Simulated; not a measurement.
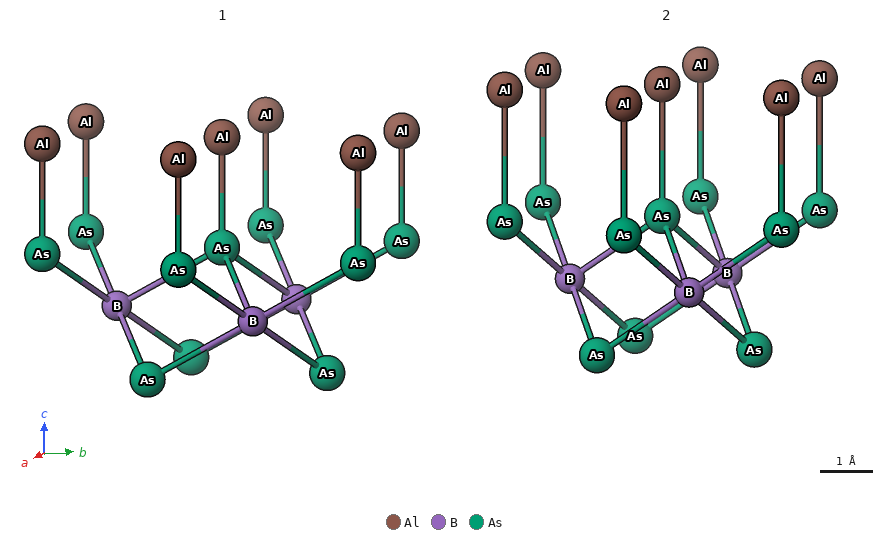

Two geometries of solid AlBAs2 (a generated structure, set up in R-3m) (coarse preliminary run), drawn at one scale. One is the start of a relaxation, the other its converged end. A ball-and-stick model of the atoms within 4.2 Å of the atom that moves most (axes of the conventional cell (3 times the calculation's cell)), seen slightly off an axis. Lengths and directions refer to the drawn axes.

Theory: DFT PBE, scalar-relativistic, plane waves, PAW. Set-up: plane-wave cutoff 420 eV; k-point mesh 6 × 6 × 6; occupations gaussian; smearing width 0.1 eV; no spin polarisation; cell and atoms relaxed; force threshold 0.04 eV/Å; at most 70 steps.

Which geometry has the lower energy?

Structure 2 is the relaxed one. Over 6 accepted moves (8 points after the start) the energy falls by 455 meV per atom. The largest force component goes from 4 to 0.019 eV/Å. Pressure: 3.99 GPa at the start and 0.10 GPa at the end. The line search rejected the trial step at point 5 of the run, counted from 0. The SCF was repeated once at an unchanged geometry on a basis and grid sized afresh for the cell, which shifted the energy by 1.7 meV per atom at most. The largest moves relative to the cell, 0.096 Å, are those of As atoms. B and Al stay in place. The volume changes by −11.7 %, with a = b 3.608 → 3.161 Å (−12.4 %), c 19.953 → 22.951 Å (+15.0 %). Near-neighbour distances that change, for instance: As–As 3.608 → 3.161 Å, Al–As 2.138 → 2.556 Å, As–B 2.398 → 2.223 Å. Bond angles that change, for instance: As–B–As 97.6° → 90.6°, As–B–As 82.4° → 89.4°, B–As–B 97.6° → 90.6°. The space group stays R-3m (No. 166).

Timing: the PBE cell relaxation behind this (4 atoms in its input) took 28 s (wall time) on one thread of Arm Neoverse V2, with a peak memory of 0.36 GiB. Launch command: `dft run input.yaml --threads 1 --pin off --max-ram 2048MiB --backend cpu --events-out ev --progress --plain --runs-dir out`. The host was shared, so the time is rough. The program was a development build.
